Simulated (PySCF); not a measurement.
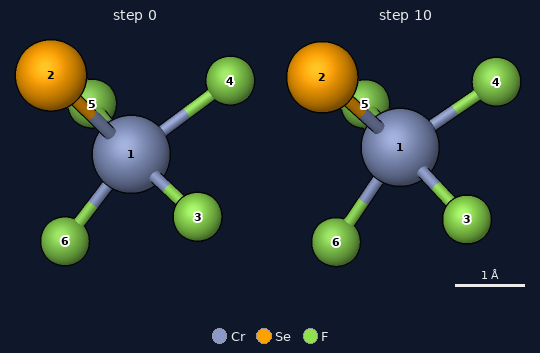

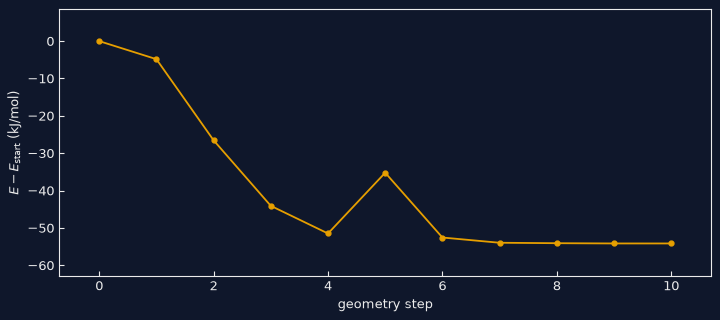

First and last geometry of a relaxation of CrSeF$_{4}$, with the history of the run. The picture is a ball-and-stick view, seen at a tilt.

The start comes from GFN2-xTB. Its atoms were then displaced at random by about 0.03 Å.

Theory: PBE0-D3(BJ)/def2-SVP geometry optimisation, gas phase (PySCF 2.14.0, density-fitted response routines). 

### Read the history and describe the run.

It converged. After 10 geometry steps the energy has fallen by 54.1 kJ/mol. Cr1 moves most after the best rigid fit: 0.10 Å. By element the largest moves are Cr 0.10 Å, F 0.08 Å, Se 0.03 Å. Among the contacts that change: Cr1–F3 1.609 → 1.712 Å, Cr1–Se2 2.169 → 2.070 Å, Cr1–F4 1.805 → 1.711 Å, Cr1–F6 1.634 → 1.711 Å. Bond angles that change, for instance: F4–Cr1–F6 157.1° → 151.0°, F3–Cr1–F6 92.2° → 86.4°, Se2–Cr1–F4 99.3° → 104.5°.

```json
{"step": "0", "E − E(0), kJ/mol": "0.00"}
{"step": "1", "E − E(0), kJ/mol": "-4.83"}
{"step": "2", "E − E(0), kJ/mol": "-26.54"}
{"step": "3", "E − E(0), kJ/mol": "-44.08"}
{"step": "4", "E − E(0), kJ/mol": "-51.48"}
{"step": "5", "E − E(0), kJ/mol": "-35.22"}
{"step": "6", "E − E(0), kJ/mol": "-52.56"}
{"step": "7", "E − E(0), kJ/mol": "-53.96"}
{"step": "8", "E − E(0), kJ/mol": "-54.07"}
{"step": "9", "E − E(0), kJ/mol": "-54.14"}
{"step": "10", "E − E(0), kJ/mol": "-54.14"}
```

Time and hardware: the PBE0-D3(BJ)/def2-SVP geometry optimisation behind this (6 atoms in its input) took 3.4 min (wall time) on one thread of AMD EPYC, with a peak memory of 0.49 GiB. The host was shared, so the time is rough.
